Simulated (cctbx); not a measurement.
# What bonding does to the structure factors of BiRh

BiRh, hexagonal, space group P6₃/mmc (No. 194), a = 3.473 Å and c = 8.118 Å. Static structure factors of the conventional cell, from a PBE density from GPAW (a 450 eV cutoff and 8 × 8 × 3 k-points), are set against those of free spherical atoms at the same places. The cell and the atoms were relaxed with PBE first. The right panel gives the relative changes of the structure factors for X-rays and for electrons, without the weakest reflections.

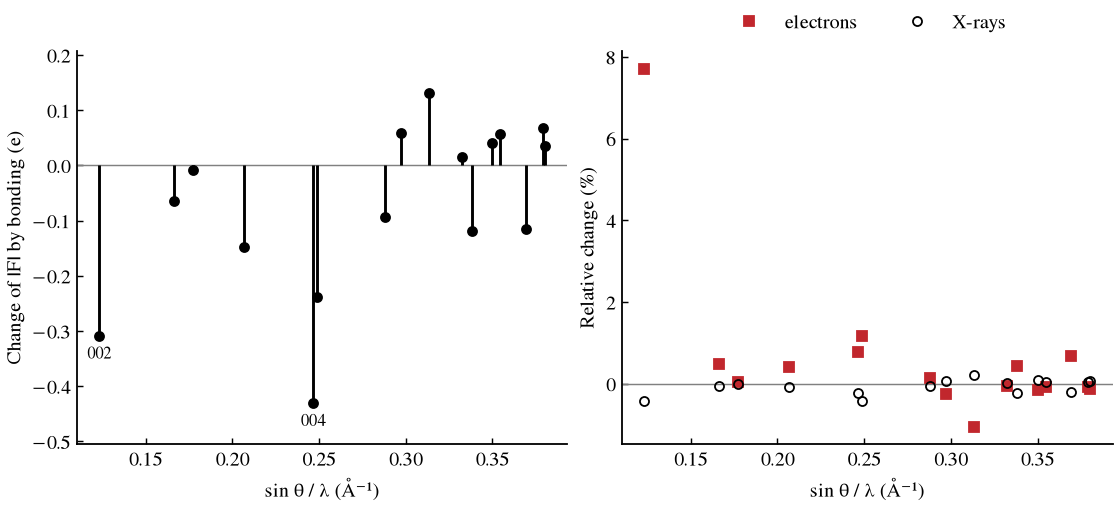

Among the reflections shown the largest change is on 004: |F| goes from 199.80 to 199.37 e, a change of −0.2 %. Electrons feel the nuclei and the electrons together, and at low angles the two nearly cancel, so the same change of density weighs more: for electrons the structure factor of 002 changes by 7.7 %, for X-rays by −0.4 %.

| reflection | d (Å) | free atoms (e) | crystal (e) | change (e) |
| --- | --- | --- | --- | --- |
| 002 | 4.059 | 72.01 | 71.70 | −0.308 |
| 100 | 3.007 | 107.92 | 107.86 | −0.064 |
| 101 | 2.820 | 64.70 | 64.69 | −0.008 |
| 102 | 2.416 | 174.86 | 174.71 | −0.148 |
| 004 | 2.030 | 199.80 | 199.37 | −0.430 |
| 103 | 2.012 | 57.69 | 57.45 | −0.238 |
| 110 | 1.736 | 189.12 | 189.03 | −0.093 |
| 104 | 1.682 | 94.43 | 94.49 | 0.059 |

Values given without a source come from calculations.

Measured cost of this study's runs, whether or not they are used above (BiRh), on shared hosts:

| program | run | level | atoms | k-mesh | cutoff | hardware | wall time |
| --- | --- | --- | --- | --- | --- | --- | --- |
| GPAW | SCF and density | PBE | 4 | 8×8×3 | 450 eV | 4 MPI ranks of Arm Neoverse N1 | 29 s |
| cctbx | structure factors | – | – | – | – | 1 thread of Arm Neoverse N1 | 0.45 s |

Each time is that of one step. Some steps read the files of earlier runs, which need not all be listed here.
